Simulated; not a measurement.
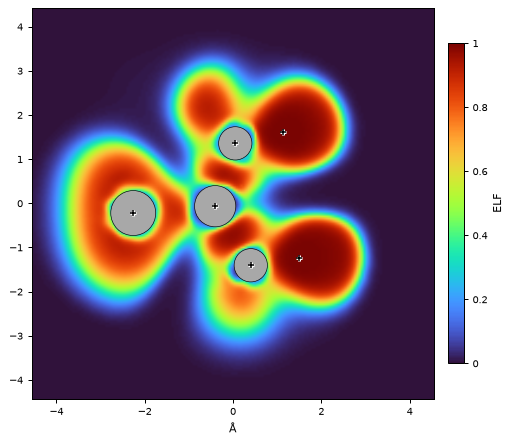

The ELF on a plane through atoms (crosses mark nuclei in the plane; grey discs cover the cores).

These are results of an electronic-structure code, isolated molecule in a Gaussian basis; Kohn-Sham density functional theory, functional PBE0, not measurements.

Candidates:
A. CH$_{4}$BFSe
B. H$_{4}$O$_{2}$SSi
C. C$_{2}$H$_{5}$BClGa

Which system is this?

Candidate C: C$_{2}$H$_{5}$BClGa on the plane of atoms B3, C2 and H10, which holds C, B, Cl and H. C–B (1.49 Å): the ELF peaks at about 0.95 between the atoms: a covalent bond. B–Cl (1.87 Å): the ELF peaks at about 0.90 between the atoms, as expected for a shared but strongly polarised pair.

Cost: 3 timed runs behind this (inputs of 8 to 10 atoms) took 6.3 to 15 s of wall time each, on 2 threads of Arm Neoverse V1. The hosts were shared, and the program was a development build.
